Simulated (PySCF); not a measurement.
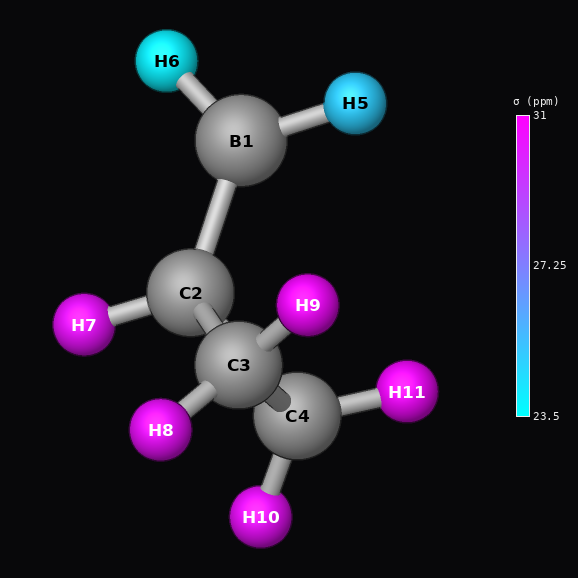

Atoms are coloured by their isotropic NMR shieldings (H only, the others grey). Computed geometry: GFN2-xTB optimisation. No frequency run is at hand to confirm it as a minimum. Level of theory: GIAO PBE0/pcSseg-1 NMR shielding, non-relativistic, gas phase (PySCF 2.14.0).

Give the isotropic NMR shieldings of the H atoms atom by atom.

```
atom  σ (ppm)
  H5    24.91
  H6    23.92
  H7    30.42
  H8    30.49
  H9    30.69
 H10    30.49
 H11    30.69
```

The geometry is semi-empirical. Around B such bond lengths and angles can be off by a tenth of an ångström or more and by several degrees, and values that hang on the shape move with them.

The PBE0/pcSseg-1 NMR shielding run behind this (11 atoms in its input) took 6 s (wall time) on one thread (processor not recorded).
